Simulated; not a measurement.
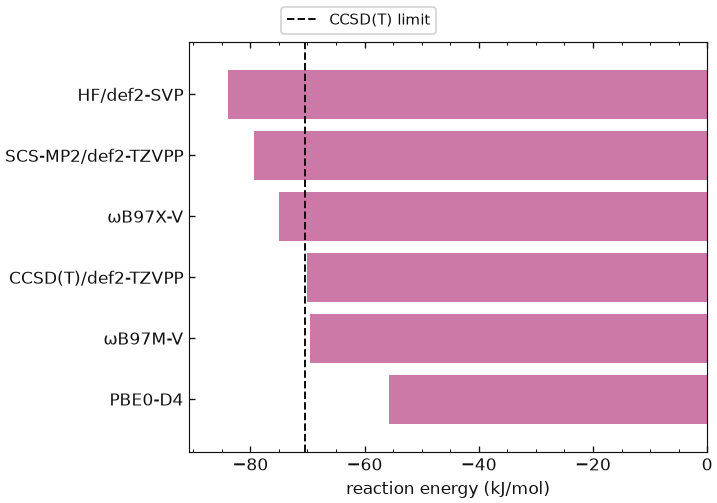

Electronic reaction energy of ZnSiH₃Cl (Cl[SiH2][ZnH]) + HF (F) → ZnHF ([F][ZnH]) + SiH₃Cl ([SiH3]Cl) (SMILES in brackets) at several levels (functionals in def2-TZVPP unless a basis is named), isolated molecules at PBE0-D4 triple-zeta geometries, minima by their frequencies, no zero-point or thermal terms. The line is frozen-core CCSD(T) at the basis limit (MP2 extrapolated from triple and quadruple zeta, plus CCSD(T) less MP2 in a smaller set). Choice of cores on heavy atoms: Zn/Cu 3s3p. The distance of HF/def2-SVP, SCS-MP2/def2-TZVPP and CCSD(T)/def2-TZVPP to the limit includes basis error.

### Which level comes closest to the line (CCSD(T) limit), and which misses most?

Closest CCSD(T)/def2-TZVPP (−70.2 kJ/mol), against −70.5 kJ/mol; farthest PBE0-D4 (−55.8 kJ/mol).

### Give the values.

| level | kJ/mol | less CCSD(T) limit |
| --- | --- | --- |
| HF/def2-SVP | −84.0 | −13.5 |
| SCS-MP2/def2-TZVPP | −79.4 | −8.9 |
| ωB97X-V | −75.0 | −4.5 |
| CCSD(T)/def2-TZVPP | −70.2 | 0.3 |
| ωB97M-V | −69.5 | 1.0 |
| PBE0-D4 | −55.8 | 14.7 |
| CCSD(T) limit | −70.5 | 0.0 |

Known limits of this run: no scalar relativity up to krypton.
